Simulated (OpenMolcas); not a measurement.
# Excited-state calculation of C$_{2}$H$_{4}$O$_{2}$Si (part 1 of 3)

- system: C$_{2}$H$_{4}$O$_{2}$Si
- method: MC-PDFT (ftPBE)/ANO-R1, sfX2C (OpenMolcas 26.06)

The geometry comes from this level: PBE0-D4/def2-TZVP.

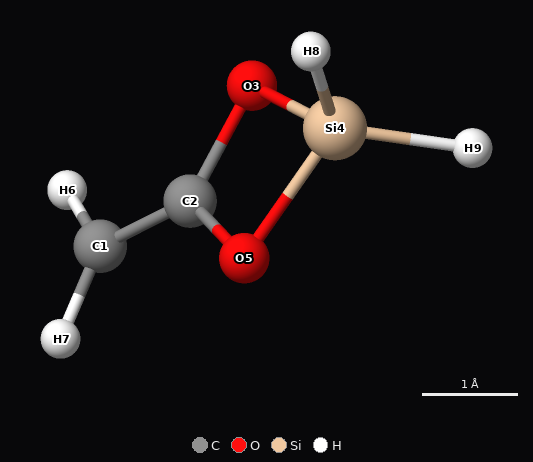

The input geometry (ball-and-stick view, seen at a tilt; atoms are numbered from 1 in the order of the input). Bond lengths as drawn: C–C 1.32 Å, C–H 1.08 Å, C–O 1.38 Å, H–Si 1.48 Å and O–Si 1.68 Å.

The input:
```
>>> EXPORT MOLCAS_PRINT=2

&GATEWAY
  Coord
  9
  bohr
  C      0.99645259     2.56719294    -2.13463463
  C      0.29725392     0.72395408    -0.61019257
  O     -1.10586773     0.89497429     1.58396844
  Si    -0.83147949    -2.24971895     1.84871907
  O      0.79689751    -1.82793208    -0.83544792
  H      0.45939242     4.48772160    -1.70925728
  H      2.10005264     2.14030381    -3.79532595
  H     -3.21461311    -3.68421005     1.58888173
  H      0.66915202    -3.13977996     4.03059685
  Basis=ANO-R1
  Group=NoSym
  RICD

&SEWARD

&RASSCF
  FileOrb=$CurrDir/step2.RasOrb
  Spin=1
  Nactel=2 0 0
  Inactive=22
  Ras2=2
  CIRoot=3 3 1
  OrbListing=Nothing
  XMSI

&MCPDFT
  KSDFT=FT:PBE
  MSPDFT
```

Command:
```bash
export MOLCAS_MEM=1860
pymolcas step5.input > step5.log
```

Log:
```
--- Start Module: gateway ---

                                              &GATEWAY

                       available to each process: 1.9 GB of memory, 1 thread

++    Symmetry information:
      ---------------------

                    Character Table for C1

                             E
                    a        1  x, y, xy, Rz, z, xz, Ry, yz, Rx, I
--

++    Basis set information:
      ----------------------

      Basis set label: C.ANO-R...3S2P1D.

      Electronic valence basis set:
      ------------------
      Associated Effective Charge   6.000000 au
      Associated Actual Charge      6.000000 au
      Nuclear Model: Finite nucleus - Gaussian distribution
        Gaussian exponent, Xi/bohr**(-2):  6.80775E+08

      Shell  nPrim  nBasis  Cartesian Spherical Contaminant
         s      12       3        X
         p       7       2        X
         d       3       1                 X

      Basis set label: O.ANO-R...3S2P1D.

      Electronic valence basis set:
      ------------------
      Associated Effective Charge   8.000000 au
      Associated Actual Charge      8.000000 au
      Nuclear Model: Finite nucleus - Gaussian distribution
        Gaussian exponent, Xi/bohr**(-2):  5.86314E+08

      Shell  nPrim  nBasis  Cartesian Spherical Contaminant
         s      13       3        X
         p       8       2        X
         d       4       1                 X

      Basis set label: SI.ANO-R...4S3P1D.

      Electronic valence basis set:
      ------------------
      Associated Effective Charge  14.000000 au
      Associated Actual Charge     14.000000 au
      Nuclear Model: Finite nucleus - Gaussian distribution
        Gaussian exponent, Xi/bohr**(-2):  4.34677E+08

      Shell  nPrim  nBasis  Cartesian Spherical Contaminant
         s      16       4        X
         p      11       3        X
         d       7       1                 X

      Basis set label: O.ANO-R...3S2P1D.

      Electronic valence basis set:
      ------------------
      Associated Effective Charge   8.000000 au
      Associated Actual Charge      8.000000 au
      Nuclear Model: Finite nucleus - Gaussian distribution
        Gaussian exponent, Xi/bohr**(-2):  5.86314E+08

      Shell  nPrim  nBasis  Cartesian Spherical Contaminant
         s      13       3        X
         p       8       2        X
         d       4       1                 X

      Basis set label: H.ANO-R...2S1P.

      Electronic valence basis set:
      ------------------
      Associated Effective Charge   1.000000 au
      Associated Actual Charge      1.000000 au
      Nuclear Model: Finite nucleus - Gaussian distribution
        Gaussian exponent, Xi/bohr**(-2):  2.12482E+09

      Shell  nPrim  nBasis  Cartesian Spherical Contaminant
         s       7       2        X
         p       4       1        X
--

++    Molecular structure info:
      -------------------------

                    ************************************************
                    **** Cartesian Coordinates / bohr, angstrom ****
                    ************************************************

     Center  Label                x              y              z                     x              y              z
        1      C1               0.996453       2.567193      -2.134635              0.527300       1.358500      -1.129600
        2      C2               0.297254       0.723954      -0.610193              0.157300       0.383100      -0.322900
        3      O3              -1.105868       0.894974       1.583968             -0.585200       0.473600       0.838200
        4      SI4             -0.831479      -2.249719       1.848719             -0.440000      -1.190500       0.978300
        5      O5               0.796898      -1.827932      -0.835448              0.421700      -0.967300      -0.442100
        6      H6               0.459392       4.487722      -1.709257              0.243100       2.374800      -0.904500
        7      H7               2.100053       2.140304      -3.795326              1.111300       1.132600      -2.008400
        8      H8              -3.214613      -3.684210       1.588882             -1.701100      -1.949600       0.840800
        9      H9               0.669152      -3.139780       4.030597              0.354100      -1.661500       2.132900

                    ***************************************
                    *    InterNuclear Distances / bohr    *
                    ***************************************

               1 C1            2 C2            3 O3            4 SI4           5 O5            6 H6
    1 C1       0.000000
    2 C2       2.492054        0.000000
    3 O3       4.587382        2.610046        0.000000
    4 SI4      6.512379        4.020325        3.167724        0.000000
    5 O5       4.587465        2.610078        4.109539        3.167691        0.000000
    6 H6       2.039071        3.924306        5.118907        7.727784        6.384742        0.000000
    7 H7       2.039133        3.924437        6.384793        7.727964        5.119178        3.543137
    8 H8       8.407002        6.049880        5.041405        2.793672        5.041365        9.547592
    9 H9       8.407541        6.050097        5.041421        2.793688        5.041394        9.548230

               7 H7            8 H8            9 H9
    7 H7       0.000000
    8 H8       9.547792        0.000000
    9 H9       9.548394        4.619741        0.000000

                    *******************************************
                    *    InterNuclear Distances / angstrom    *
                    *******************************************

               1 C1            2 C2            3 O3            4 SI4           5 O5            6 H6
    1 C1       0.000000
    2 C2       1.318738        0.000000
    3 O3       2.427538        1.381177        0.000000
    4 SI4      3.446203        2.127465        1.676288        0.000000
    5 O5       2.427582        1.381194        2.174674        1.676270        0.000000
    6 H6       1.079030        2.076653        2.708809        4.089367        3.378660        0.000000
    7 H7       1.079063        2.076723        3.378687        4.089462        2.708953        1.874947
    8 H8       4.448794        3.201459        2.667796        1.478348        2.667775        5.052368
    9 H9       4.449079        3.201574        2.667805        1.478356        2.667791        5.052706

               7 H7            8 H8            9 H9
    7 H7       0.000000
    8 H8       5.052474        0.000000
    9 H9       5.052793        2.444662        0.000000

                    **************************************
                    *    Valence Bond Angles / degree    *
                    **************************************
                          Atom centers                 Phi
                      2 C2       1 C1       6 H6       119.68
                      2 C2       1 C1       7 H7       119.68
                      6 H6       1 C1       7 H7       120.64
                      1 C1       2 C2       3 O3       128.07
                      1 C1       2 C2       5 O5       128.07
                      3 O3       2 C2       5 O5       103.86
                      8 H8       4 SI4      9 H9       111.55

           ***************************************************************
           *              Valence Dihedral Angles / degree               *
           ***************************************************************
                    Atom centers                       Phi1     Phi2     Theta
           3 O3       2 C2       1 C1       6 H6        128.07   119.68     0.00
           3 O3       2 C2       1 C1       7 H7        128.07   119.68  -180.00
           5 O5       2 C2       1 C1       6 H6        128.07   119.68   179.99
           5 O5       2 C2       1 C1       7 H7        128.07   119.68    -0.01
--

            Nuclear Potential Energy            231.12895823 au

--- Stop Module: gateway /rc=_RC_ALL_IS_WELL_ ---

--- Start Module: seward ---

                                              &SEWARD

                       available to each process: 1.9 GB of memory, 1 thread

               SEWARD will generate:
                  Multipole Moment integrals up to order  2
                  Kinetic Energy integrals
                  Nuclear Attraction integrals (finite nuclei - Gaussian type)
                  One-Electron Hamiltonian integrals
                  Velocity integrals
                  Relativistic X2C integrals
                  Orbital angular momentum around ( -0.1439  -0.4383   0.3508 )
                  Velocity quadrupole around ( -0.1439  -0.4383   0.3508 )
                  Atomic mean-field integrals
                  RI decomposed two-electron repulsion integrals stored Cholesky style
                   - acCD auxiliary basis
                   - CD Threshold:   1.00E-04

                   Integrals are discarded if absolute value <: 1.00E-14
                   Integral cutoff threshold is set to       <: 1.00E-16

            Nuclear Potential Energy            231.12895823 au

      Basis set specifications :
      Symmetry species         a
      Basis functions           94

--- Stop Module: seward /rc=_RC_ALL_IS_WELL_ ---
--- Module seward spent 2 seconds ---

--- Start Module: rasscf ---

                                              &RASSCF

                       available to each process: 1.9 GB of memory, 1 thread

      Header of the ONEINT file:
      --------------------------

      OrdInt status: non-squared

      Cartesian coordinates in angstrom:
      -----------------------------------------------------
      No.  Label        X            Y            Z
      -----------------------------------------------------
       1   C1         0.52730000   1.35850000  -1.12960000
       2   C2         0.15730000   0.38310000  -0.32290000
       3   O3        -0.58520000   0.47360000   0.83820000
       4   SI4       -0.44000000  -1.19050000   0.97830000
       5   O5         0.42170000  -0.96730000  -0.44210000
       6   H6         0.24310000   2.37480000  -0.90450000
       7   H7         1.11130000   1.13260000  -2.00840000
       8   H8        -1.70110000  -1.94960000   0.84080000
       9   H9         0.35410000  -1.66150000   2.13290000
      -----------------------------------------------------
      Nuclear repulsion energy =  231.12895823

++    Wave function specifications:
      -----------------------------

      Number of closed shell electrons          44
      Number of electrons in active shells       2
      Max number of holes in RAS1 space          0
      Max nr of electrons in RAS3 space          0
      Number of inactive orbitals               22
      Number of active orbitals                  2
      Number of secondary orbitals              70
      Spin quantum number                      0.0
      State symmetry                             1
--

++    Orbital specifications:
      -----------------------

      Symmetry species                           1
                                                 a
      Frozen orbitals                            0
      Inactive orbitals                         22
      Active orbitals                            2
      RAS1 orbitals                              0
      RAS2 orbitals                              2
      RAS3 orbitals                              0
      Secondary orbitals                        70
      Deleted orbitals                           0
      Number of basis functions                 94
--

++    CI expansion specifications:
      ----------------------------

      Number of CSFs                             3
      Number of spin combinations                3
      Number of determinants                     4
      Number of root(s) required                 3
      Root chosen for geometry opt.              3
      CI roots used                              1     2     3
      weights                                0.333 0.333 0.333
      highest root included in the CI            3
      max. size of the explicit Hamiltonian      3
--

++    Optimization specifications:
      ----------------------------

      RASSCF algorithm: LK RI/DF
      Maximum number of macro iterations       200
      Maximum number of SX iterations          100
      Threshold for RASSCF energy            1.000E-08
      Threshold for max MO rotation          1.000E-01
      Threshold for max BLB element          1.000E-04
      Level shift parameter                  5.000E-01
      Make Quasi-Newton update
--

      The MO-coefficients are taken from the file:
      step2.RasOrb
      Title: RASSCF average (pseudo-natural) orbitals

      Total molecular charge    0.00

      ************************************************************************************************************************
      *                                            Wave function control section                                             *
      ************************************************************************************************************************

                                         RASSCF iterations: Energy and convergence statistics
                                         ----------------------------------------------------

          iter iter root      energy       change     param      element    value   shift minimum  type update hh:mm:ss
 Nr of preliminary CI iterations:   1
        1   1    3    0  -517.26779946    0.00E+00   6.12E-06   17  23 1 -5.14E-06   0.32   0.00    SX    NO    0:00:00
        2   1    3    0  -517.26779946   -3.19E-10  -4.70E-06   17  23 1 -4.01E-06   0.32   0.00    SX    NO    0:00:00
        3   1    3    0  -517.26779946   -1.49E-10  -3.59E-06   24  32 1  2.72E-06   0.32   0.00    SX    NO    0:00:00
        4   1    3    0  -517.26779946   -8.01E-11  -2.79E-06   24  32 1  2.12E-06   0.32   0.00    SX    NO    0:00:00
      Convergence after  4 iterations
        5   1    3    0  -517.26779946   -5.39E-11  -2.79E-06   24  32 1  1.66E-06   0.32   0.00    SX    NO    0:00:00

 =======================================================================

           Do_Rotate.txt is found in scratch directory.
           Following properties are for XMS intermediate states.

 =======================================================================

      ************************************************************************************************************************
                                                      Wave function printout:
                       occupation of active orbitals, and spin coupling of open shells (u,d: Spin up or down)
      ************************************************************************************************************************

      Note: transformation to natural orbitals
      has been made, which may change the order of the CSFs.

      printout of CI-coefficients larger than  0.05 for root  1
      energy=    -517.544680
      conf/sym  11     Coeff  Weight
             1  20   0.86949 0.75601
             2  ud   0.47640 0.22696
             3  02   0.13051 0.01703

      printout of CI-coefficients larger than  0.05 for root  2
      energy=    -517.296017
      conf/sym  11     Coeff  Weight
             1  20  -0.47640 0.22696
             2  ud   0.73897 0.54608
             3  02   0.47640 0.22696

      printout of CI-coefficients larger than  0.05 for root  3
      energy=    -516.962701
      conf/sym  11     Coeff  Weight
             1  20   0.13051 0.01703
             2  ud  -0.47640 0.22696
             3  02   0.86949 0.75601

      Natural orbitals and occupation numbers for root  1
      sym 1:   2.000000   0.000000

      Natural orbitals and occupation numbers for root  2
      sym 1:   1.000000   1.000000

      Natural orbitals and occupation numbers for root  3
      sym 1:   0.000000   2.000000

      ************************************************************************************************************************
      *                                                    Final results                                                     *
      ************************************************************************************************************************

++    Final optimization conditions:
      ------------------------------

      Average CI energy                            -517.26779946
      RASSCF energy for state  3                   -516.96270103
      Super-CI energy                                -0.00000000
      RASSCF energy change                           -0.00000000
      Max change in MO coefficients               4.318E-06
      Max non-diagonal density matrix element    -2.795E-06
      Maximum BLB matrix element                  1.656E-06
      (orbital pair  24,  32 in symmetry   1)
      Norm of electronic gradient            2.359E-01
--

      Final state energy(ies):
      ------------------------

::    RASSCF root number  1 Total energy:   -517.54468022
::    RASSCF root number  2 Total energy:   -517.29601714
::    RASSCF root number  3 Total energy:   -516.96270103
      Von Neumann Entropy (Root   1) = -0.00000

      Mulliken population analysis for root number:  1
      -----------------------------------------------

++    Molecular charges:
      ------------------
```

Cost: the OpenMolcas run behind this (9 atoms in its input) needed 7.5 s (wall time) on one thread of Intel Xeon 6975P-C (Granite Rapids). The host was shared with other jobs, which can slow a run.
